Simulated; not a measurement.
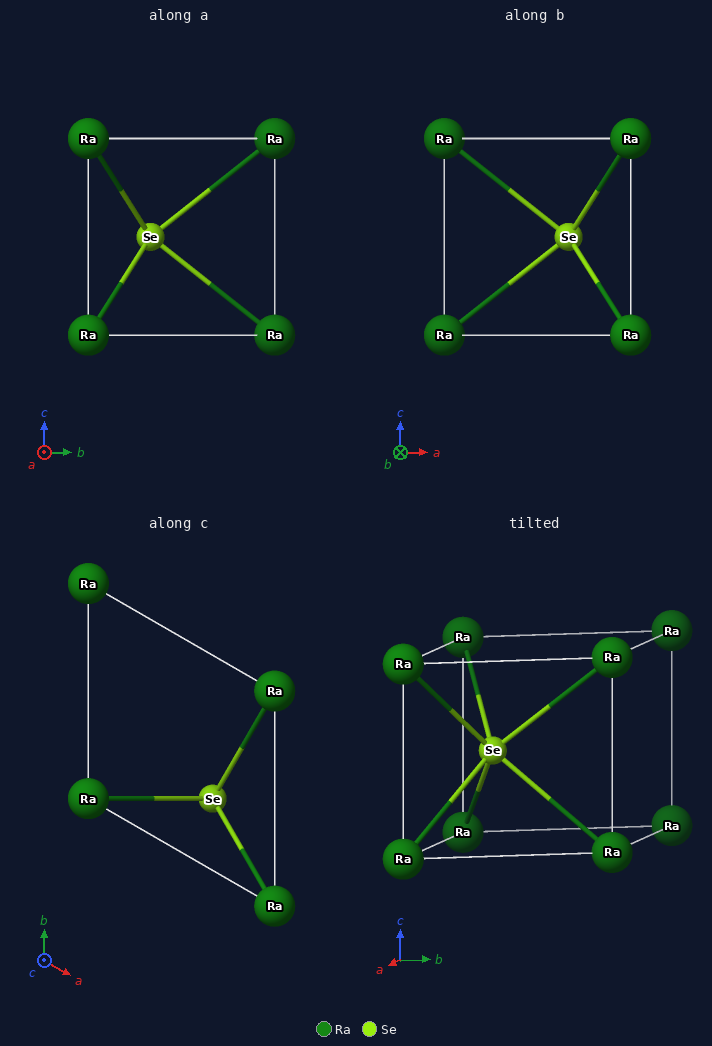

The crystal in a ball-and-stick representation, seen along the a axis, along the b axis, along the c axis and slightly off an axis. One conventional unit cell is framed, with atoms on its boundary repeated.

Lattice parameters: a = 4.5707 Å, b = 4.5707 Å, c = 4.1782 Å, α = 90.000°, β = 90.000°, γ = 120.000°.

Q: Set out the cell and atoms as a CIF in P1 with every atom of the cell.

A:
```cif
data_structure
_symmetry_space_group_name_H-M 'P 1'
_symmetry_Int_Tables_number 1
_cell_length_a 4.5707
_cell_length_b 4.5707
_cell_length_c 4.1782
_cell_angle_alpha 90.000
_cell_angle_beta 90.000
_cell_angle_gamma 120.000
_cell_volume 75.59
loop_
_atom_site_label
_atom_site_type_symbol
_atom_site_fract_x
_atom_site_fract_y
_atom_site_fract_z
_atom_site_occupancy
Ra1 Ra 0.0000 0.0000 0.0000 1
Se1 Se 0.6667 0.3333 0.5000 1
```

The structure was taken from a structure type filled with these elements by a generator (whether the compound takes this form wasn't checked). It was relaxed at fixed volume with DFT PBEsol, scalar-relativistic, plane waves, PAW.

Time and hardware: the PBEsol fixed-volume relaxation behind this (2 atoms in its input) took 8.6 s (wall time) on 4 threads of Arm Neoverse V1, with a peak memory of 0.55 GiB. Command: `dft run input.yaml --threads 4 --pin off --max-ram 8192MiB --backend cpu --events-out ev --progress --plain --runs-dir out`. The host was shared, and the program was a development build.
